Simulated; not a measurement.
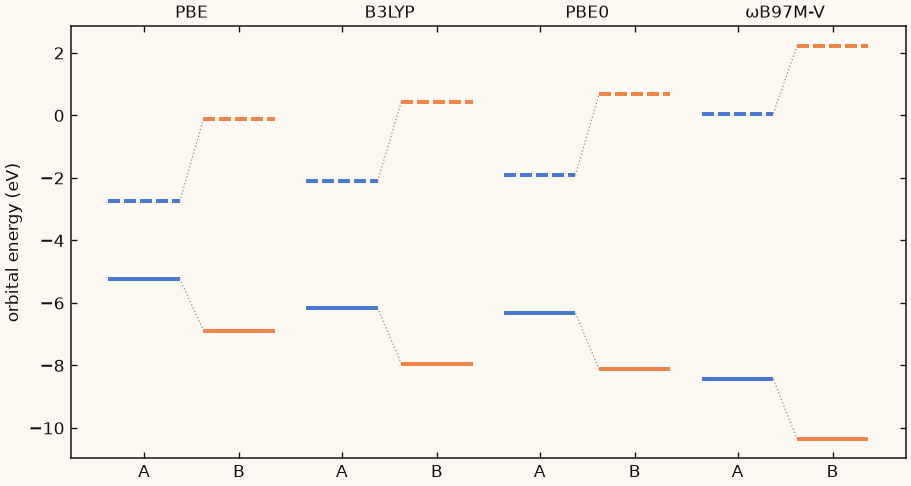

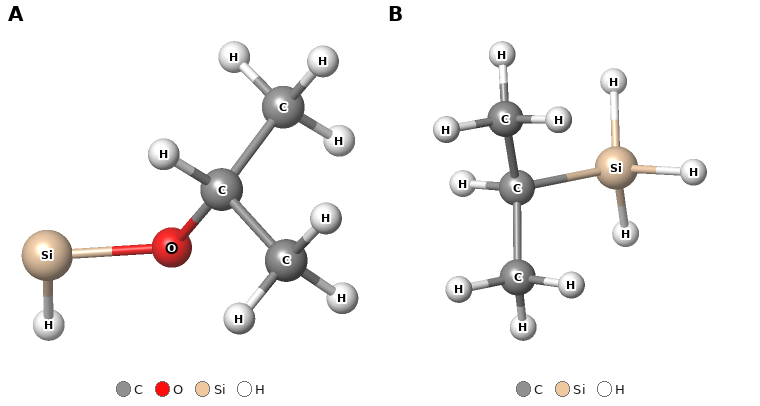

One change: A, C₃H₈OSi (SMILES CC(C)O[SiH]), becomes B, C₃H₁₀Si (SMILES CC(C)[SiH3]). SiHO (bound through O) on C is replaced by SiH₃. HOMO (solid) and LUMO (dashed) computed in def2-TZVPP at PBE0-D4/def2-TZVP geometries, both minima by their frequencies, gas phase. Empty levels above zero depend strongly on the basis.

**What does the change do to HOMO and LUMO?**

PBE: the HOMO falls by 1.66 eV, the LUMO rises by 2.64 eV, and the separation goes from 2.47 to 6.77 eV. B3LYP: the HOMO falls by 1.79 eV, the LUMO rises by 2.54 eV, and the separation goes from 4.05 to 8.38 eV. PBE0: the HOMO falls by 1.80 eV, the LUMO rises by 2.61 eV, and the separation goes from 4.41 to 8.82 eV. ωB97M-V: the HOMO falls by 1.91 eV, the LUMO rises by 2.17 eV, and the separation goes from 8.50 to 12.57 eV.

**Do the functionals agree on the effect?**

They agree on the direction for both levels; the HOMO shift lies between −1.91 and −1.66 eV and the LUMO shift between 2.17 and 2.64 eV, while the separations themselves differ by up to 6.0 eV between functionals.

Known limits of this run: one conformer of each flexible molecule.
